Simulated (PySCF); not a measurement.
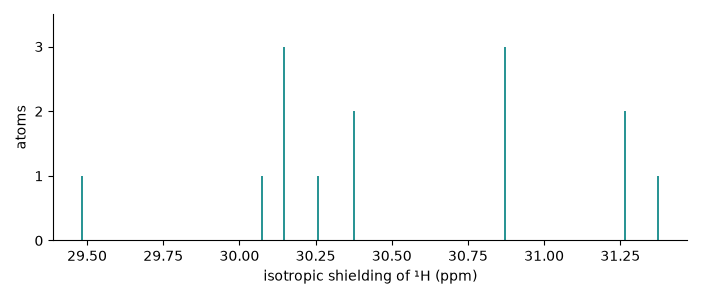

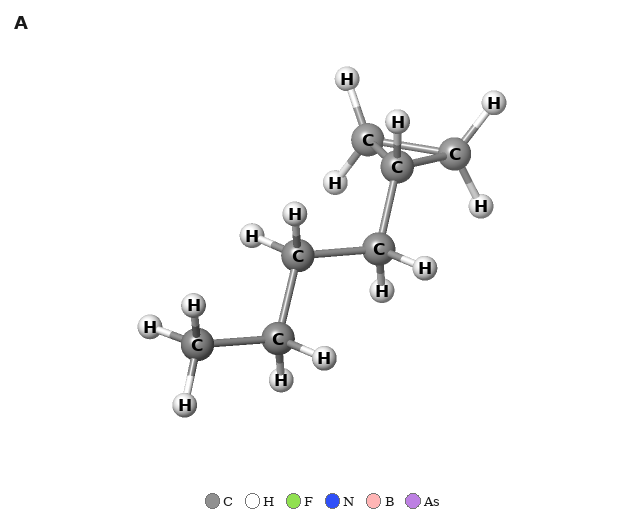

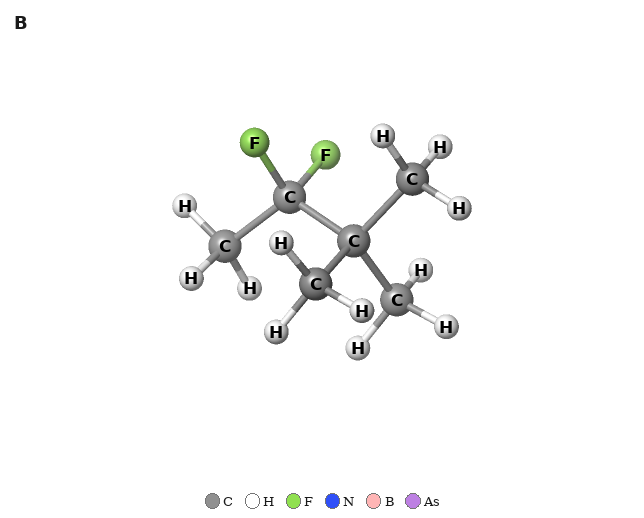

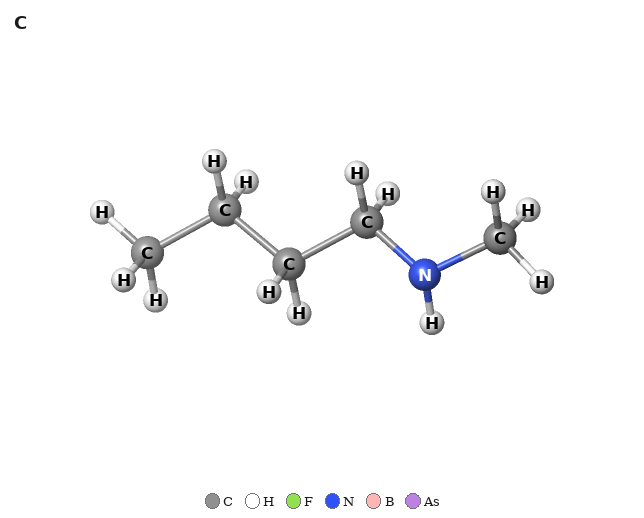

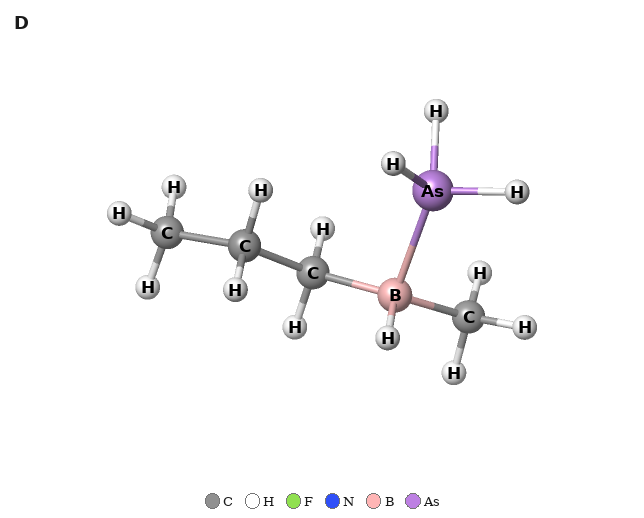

The sticks are computed shieldings of one of the molecules, for one fixed geometry (PBE0-D3(BJ)/def2-SVP) with near-equal lines merged to their mean. Low shielding means a high chemical shift. Method: GIAO CAM-B3LYP/pcSseg-1 NMR shielding, non-relativistic, gas phase (PySCF 2.14.0).

Match the spectrum to a structure.

Answer. A, `CCCCC1CC1`. Its 14 H atoms give lines at 29.48, 30.08, 30.15 (3 atoms), 30.26, 30.38 (2 atoms), 30.87 (3 atoms), 31.27 (2 atoms), 31.38 ppm.

Cost: 4 timed runs behind this (CAM-B3LYP/pcSseg-1 NMR shielding; inputs of 19 to 21 atoms) took 27 to 49 s of wall time each, on one thread (processor not recorded).
